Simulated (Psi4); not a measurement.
**A workflow on Li2H2O2 ((LiOH)2 ring)**

We compute a structure relaxation (CAM-B3LYP/def2-SVP), then the harmonic vibrations, then a single-point energy (MP2/def2-TZVPP) of Li2H2O2 ((LiOH)2 ring). 

The calculation is run with Psi4 1.11.

### Step 1. The molecule

Li2H2O2: 6 atoms, total charge 0, spin state singlet. Geometry: a GFN2-xTB relaxation, a rough one for these elements and not checked as a minimum. The run starts from this shape.

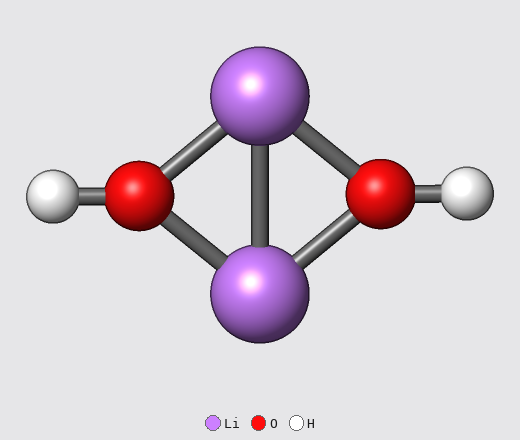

Viewed from a chosen angle; lithium purple, oxygen red, hydrogen white.

### Step 2. A geometry optimisation at CAM-B3LYP/def2-SVP (density fitting) (run 1)

calc.dat reads:

```
memory 1600 mb

molecule geom {
  0 1
  Li     0.807460    -0.194960     0.749300
  O     -0.356790     1.105830     0.672450
  Li    -0.805350     0.196950    -0.750290
  O      0.357390    -1.105580    -0.672660
  H     -0.608920     1.893940     1.149240
  H      0.606200    -1.896180    -1.148040
  units angstrom
  symmetry c1
}

set geom_maxiter 60

opt('cam-b3lyp/def2-SVP')
```

Command:

```bash
psi4 -n 1 calc.dat calc.out
```

calc.out:

```text
[...]
  Running in c1 symmetry.
[...]
  Nuclear repulsion =   57.604543519962611
[...]
  Multiplicity = 1
[...]
  Nalpha       = 12
  Nbeta        = 12
[...]
    Number of basis functions: 56
[...]
   @DF-RKS iter   1:  -166.16078906341374   -6.76089e-01   1.98711e-02 DIIS/ADIIS
[...]
   @DF-RKS iter   5:  -166.65221180242722   -1.25056e-12   2.80013e-09 DIIS
[...]
    Orbital Energies [Eh]
    ---------------------
    Doubly Occupied:
       1A    -19.108678     2A    -19.108661     3A     -1.976651
       4A     -1.973018     5A     -0.937112     6A     -0.934401
       7A     -0.479013     8A     -0.442752     9A     -0.322422
      10A     -0.312830    11A     -0.310302    12A     -0.284636
[...]
  @DF-RKS Final Energy:  -166.65221180242722
   => Energetics <=
    Nuclear Repulsion Energy =             57.4831303379219491
    One-Electron Energy =                -345.0087214639811464
    Two-Electron Energy =                 136.8040011012741957
    DFT Exchange-Correlation Energy =     -15.9306217776421910
    Empirical Dispersion Energy =           0.0000000000000000
    VV10 Nonlocal Energy =                  0.0000000000000000
    Total Energy =                       -166.6522118024272174
[...]
 Multipole Moments:
 ------------------------------------------------------------------------------------
     Multipole            Electronic (a.u.)      Nuclear  (a.u.)        Total (a.u.)
 ------------------------------------------------------------------------------------
 L = 1.  Multiply by 2.5417464519 to convert [e a0] to [Debye]
 Dipole X            :         -0.0002766           -0.0008679           -0.0011444
 Dipole Y            :         -0.0002422           -0.0006201           -0.0008622
 Dipole Z            :         -0.0000296            0.0006659            0.0006363
 Magnitude           :                                                    0.0015678
[...]
  -Total Gradient:
     Atom            X                  Y                   Z
    ------   -----------------  -----------------  -----------------
       1        0.000005934750    -0.000008656451     0.000009953463
       2       -0.000034087566     0.000062045031     0.000057145888
       3       -0.000018065006    -0.000007336886    -0.000016768262
       4        0.000055290710    -0.000029169956    -0.000052232562
       5        0.000022256715    -0.000035106735    -0.000029923039
       6       -0.000031633534     0.000018660431     0.000031273625
[...]
```

Standard output:

```text
Optimizer: Optimization complete!
```

Wall time 15 s (1 thread of Intel Xeon 6975P-C (Granite Rapids), shared host); peak memory 0.44 GiB.

Steps, from the record of the run:

```
step  energy from the first frame kept (eV)  largest force (eV/Å)
   0                                 0.0000                0.1299
   1                                -0.0015                0.0915
   2                                -0.0029                0.0722
   3                                -0.0034                0.0349
   4                                -0.0035                0.0103
   5                                -0.0035                0.0047
```

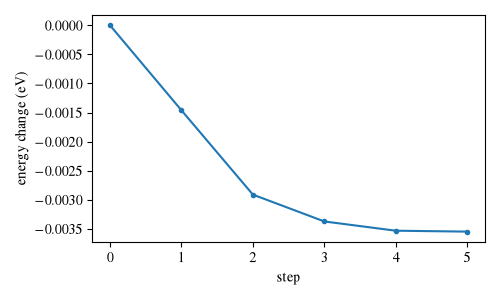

Energy along the run.

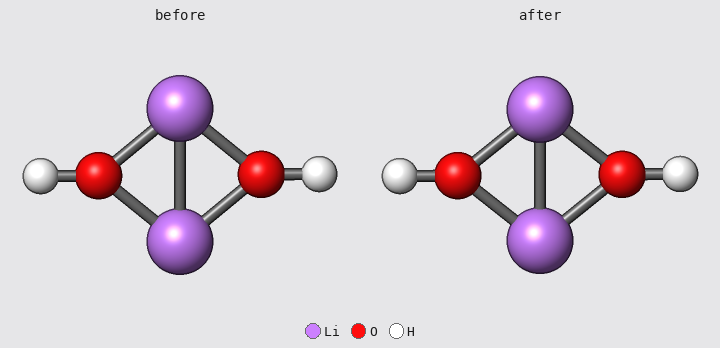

Before and after, at one scale.

After the run. Bond lengths: Li1–O2 1.747 Å, O2–Li3 1.747 Å, Li1–O4 1.747 Å, Li3–O4 1.747 Å, O2–H5 0.957 Å, O4–H6 0.957 Å. Angles: Li1–O2–Li3 78.2°, O2–Li1–O4 101.8°, O2–Li3–O4 101.8°, Li1–O4–Li3 78.2°, Li1–O2–H5 140.9°, Li3–O2–H5 140.9°, Li1–O4–H6 140.9°, Li3–O4–H6 140.9°.

### Step 3. Vibrational wavenumbers at CAM-B3LYP/def2-SVP (density fitting) (run 2)

calc.in reads:

```
memory 1600 mb

molecule mol {
  0 1
  Li     0.795138    -0.192785     0.738893
  O     -0.359456     1.116894     0.678498
  Li    -0.794399     0.193305    -0.739221
  O      0.360498    -1.116131    -0.678947
  H     -0.611751     1.906773     1.156254
  H      0.611560    -1.906918    -1.155870
}

set {
  t                          298.15
  rotational_symmetry_number 4
}

energy_value, wavefunction = frequencies("cam-b3lyp/def2-SVP", return_wfn=True)
```

Command:

```bash
psi4 -i calc.in -o calc.out -n 1
```

calc.out:

```text
[...]
  Running in c1 symmetry.
[...]
  Nuclear repulsion =   57.483123703301352
[...]
  Multiplicity = 1
[...]
  Nalpha       = 12
  Nbeta        = 12
[...]
    Number of basis functions: 56
[...]
   @DF-RKS iter   1:  -166.16064084337930   -6.81467e-01   1.98808e-02 DIIS/ADIIS
[...]
   @DF-RKS iter  11:  -166.65221019120042   -2.52953e-12   5.11728e-09 DIIS
[...]
  @DF-RKS Final Energy:  -166.65221019120042
   => Energetics <=
    Nuclear Repulsion Energy =             57.4730784371715657
    One-Electron Energy =                -344.9903753966241311
    Two-Electron Energy =                 136.7950124875218307
    DFT Exchange-Correlation Energy =     -15.9299257192696899
    Empirical Dispersion Energy =           0.0000000000000000
    VV10 Nonlocal Energy =                  0.0000000000000000
    Total Energy =                       -166.6522101912004246
[...]
  -Total Gradient:
     Atom            X                  Y                   Z
    ------   -----------------  -----------------  -----------------
       1       -0.000012462414     0.000025481399     0.000021944529
       2        0.000223630457    -0.000750874547    -0.000455890522
       3        0.000000344972    -0.000041427852    -0.000028755797
       4       -0.000200735816     0.000783153235     0.000459086490
       5       -0.000225119106     0.000784251866     0.000494210591
       6        0.000214038202    -0.000800148809    -0.000491147146
[...]
  ==> Harmonic Vibrational Analysis <==
[...]
  Freq [cm^-1]                 275.5741            294.5175            370.6154
[...]
  IR activ [km/mol]            54.9736              0.0030             379.6994
[...]
  Freq [cm^-1]                 406.0411            487.5980            563.1823
[...]
  IR activ [km/mol]             0.0016              0.0004             460.9797
[...]
  Freq [cm^-1]                 600.9231            709.2131            709.9108
[...]
  IR activ [km/mol]            70.9596              0.0000              0.0001
[...]
  Freq [cm^-1]                 793.8055           3991.8074           3992.1543
[...]
  IR activ [km/mol]            262.9675            52.9273              2.0629
[...]
  Total E_0, Enthalpy at 0 [K]                                                         -166.62215060 [Eh]
[...]
  Total H, Enthalpy at  298.15 [K]                                                     -166.61598039 [Eh]
[...]
  Total G, Gibbs energy at  298.15 [K]                                                 -166.64701825 [Eh]
[...]
```

The script printed:

```text
Warning: used thermodynamics relations inappropriate for low-frequency modes: ['275.5741' '294.5175' '370.6154' '406.0411' '487.5980' '563.1823'
 '600.9231']
```

It took 88 s on 1 thread of Intel Xeon 6975P-C (Granite Rapids), shared host; peak memory 0.43 GiB.

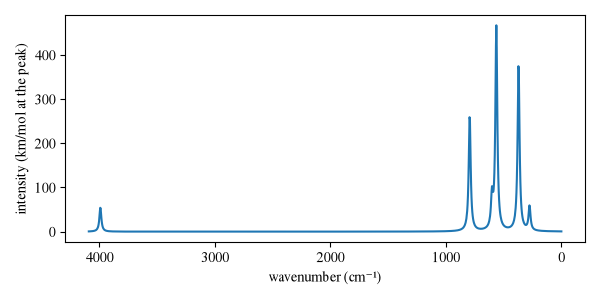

Harmonic infrared spectrum, unscaled, lines broadened by 10 cm⁻¹.

### Step 4. A single-point energy at MP2/def2-TZVPP (density fitting, density fitting for correlation) (run 3)

h2li2o2.inp reads:

```
memory 1.6 GB

molecule {
  0 1
  Li     0.795138    -0.192785     0.738893
  O     -0.359456     1.116894     0.678498
  Li    -0.794399     0.193305    -0.739221
  O      0.360498    -1.116131    -0.678947
  H     -0.611751     1.906773     1.156254
  H      0.611560    -1.906918    -1.155870
}

set {
  basis def2-TZVPP
  num_frozen_docc 2
}

energy_value, wavefunction = energy('mp2', return_wfn=True)
print_variables()
```

Command:

```bash
psi4 -i h2li2o2.inp -o h2li2o2.out -n 1
```

h2li2o2.out:

```text
[...]
  Running in c1 symmetry.
[...]
  Nuclear repulsion =   57.483123703301352
[...]
  Multiplicity = 1
[...]
  Nalpha       = 12
  Nbeta        = 12
[...]
    Number of basis functions: 128
[...]
   @DF-RHF iter   1:  -165.69805474720135   -1.18230e+00   7.02950e-03 DIIS/ADIIS
[...]
   @DF-RHF iter  10:  -166.00884096131529   -2.27374e-12   6.30747e-09 DIIS
[...]
    Orbital Energies [Eh]
    ---------------------
    Doubly Occupied:
       1A    -20.453636     2A    -20.453629     3A     -2.359712
       4A     -2.356383     5A     -1.206991     6A     -1.203065
       7A     -0.597201     8A     -0.558285     9A     -0.433430
      10A     -0.422967    11A     -0.422651    12A     -0.399805
[...]
  @DF-RHF Final Energy:  -166.00884096131529
   => Energetics <=
    Nuclear Repulsion Energy =             57.4831237033013522
    One-Electron Energy =                -345.2484200336334084
    Two-Electron Energy =                 121.7564553690167486
    Total Energy =                       -166.0088409613152862
[...]
 Multipole Moments:
 ------------------------------------------------------------------------------------
     Multipole            Electronic (a.u.)      Nuclear  (a.u.)        Total (a.u.)
 ------------------------------------------------------------------------------------
 L = 1.  Multiply by 2.5417464519 to convert [e a0] to [Debye]
 Dipole X            :         -0.0002961           -0.0008675           -0.0011636
 Dipole Y            :         -0.0002629           -0.0006199           -0.0008828
 Dipole Z            :         -0.0000254            0.0006660            0.0006406
 Magnitude           :                                                    0.0015949
[...]
```

Wall time 1.7 s (1 thread of Intel Xeon 6975P-C (Granite Rapids), shared host); peak memory 0.24 GiB.

### Step 5. Outcome

| quantity | value |
| --- | --- |
| run 1, CAM-B3LYP/def2-SVP: total energy at the end | -166.65221 Eh |
| run 1, CAM-B3LYP/def2-SVP: dipole moment | 0.00 D |
| run 1, CAM-B3LYP/def2-SVP: HOMO energy | -7.75 eV |
| run 1, CAM-B3LYP/def2-SVP: LUMO energy | 0.16 eV |
| run 1, CAM-B3LYP/def2-SVP: HOMO–LUMO gap | 7.90 eV |
| run 2, CAM-B3LYP/def2-SVP: lowest harmonic wavenumber | 276 cm⁻¹ |
| run 2, CAM-B3LYP/def2-SVP: highest harmonic wavenumber | 3992 cm⁻¹ |
| run 2, CAM-B3LYP/def2-SVP: zero-point energy | 78.9 kJ/mol |
| run 2, CAM-B3LYP/def2-SVP: ideal-gas entropy at 298.15 K (symmetry number 4 as used) | 65.3 cal/(mol K) |
| run 3, MP2/def2-TZVPP: total energy | -166.60771 Eh |
| run 3, MP2/def2-TZVPP: HOMO energy (Hartree–Fock orbitals) | -10.88 eV |
| run 3, MP2/def2-TZVPP: LUMO energy (Hartree–Fock orbitals) | 1.14 eV |
| run 3, MP2/def2-TZVPP: HOMO–LUMO gap (Hartree–Fock orbitals) | 12.02 eV |
| run 3, MP2/def2-TZVPP: correlation energy (2 core orbitals frozen) | -598.9 mEh |

**Reading.** The optimisation (run 1, CAM-B3LYP/def2-SVP) took 6 steps and changed the energy by -0.004 eV. All 12 modes (run 2, CAM-B3LYP/def2-SVP) are real, so the shape is a minimum at this level.
